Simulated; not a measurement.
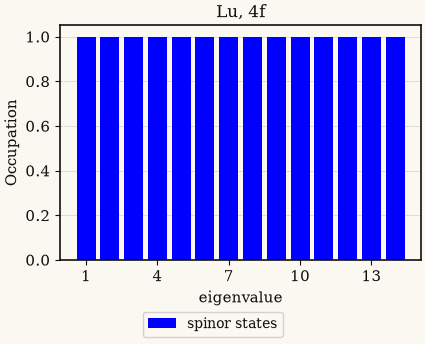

Eigenvalues of the local occupation matrix of the f shell (Löwdin-orthogonalised atomic projectors).

The material is LuN, space group I4/mmm (No. 139), 2 atoms in the cell, rocksalt type, strain e2 = +0.02, atoms carried along; a = 3.40 Å, b = 3.36 Å, c = 3.40 Å, α = 60.33°, β = 59.34°, γ = 60.33°.

Method: DFT PBE, spin-orbit coupling, plane waves, PAW, 12×12×12 k mesh, 420 eV cutoff.

How many states of the shell are filled, counting eigenvalues over 0.6?

Answer. Counting eigenvalues over 0.6 as filled, Lu has 14 filled f states (f¹⁴); the eigenvalues sum to 14.0.

The PBE single point with spin-orbit coupling behind this took 14 s of wall time on 4 threads of Arm Neoverse V1. Shared host; development build.
